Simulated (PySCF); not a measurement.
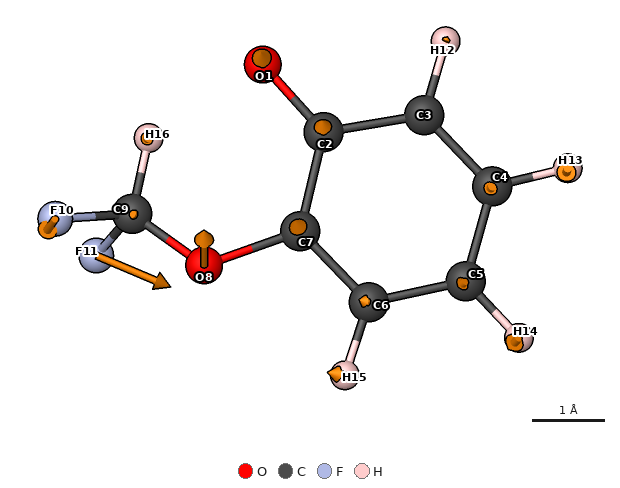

A relaxation of C$_{7}$H$_{5}$F$_{2}$O$_{2}$ (charge −1). The starting structure is drawn; orange arrows show the displacements, magnified 3 times. The two geometries are superimposed by the best rigid fit.

Style: ball-and-stick. Shown face on.

The start comes from GFN2-xTB.

The calculation used PBE0-D3(BJ)/def2-SVP geometry optimisation, gas phase in PySCF 2.14.0, density-fitted response routines. 

> Which element moves most?

Fluorine: up to 0.38 Å, against 0.28 Å for oxygen.

> What happened in the run?

The atom that moves furthest after the best rigid fit is F11 (0.38 Å). Largest moves by element: F 0.38 Å, O 0.28 Å, H 0.15 Å, C 0.12 Å. Among the contacts that change: C7–O8 1.433 → 1.397 Å, C9–F11 1.390 → 1.368 Å, O8–C9 1.329 → 1.349 Å, C2–C7 1.432 → 1.449 Å. Bond angles that change, for instance: C2–C7–O8 123.5° → 120.0°, F10–C9–F11 102.4° → 105.7°, O8–C9–H16 115.7° → 112.5°. Among other motions, torsion angles change about C7–O8 by about 20°. The energy falls by 2.87 kcal/mol in 10 geometry steps. Largest force component: 1.7 eV/Å at the start, 0.019 eV/Å at the end.

Limits of the set-up: the basis has no diffuse functions, which an anion needs.

Timing: the PBE0-D3(BJ)/def2-SVP geometry optimisation behind this (16 atoms in its input) took 4.7 min of wall time on one thread (processor not recorded).
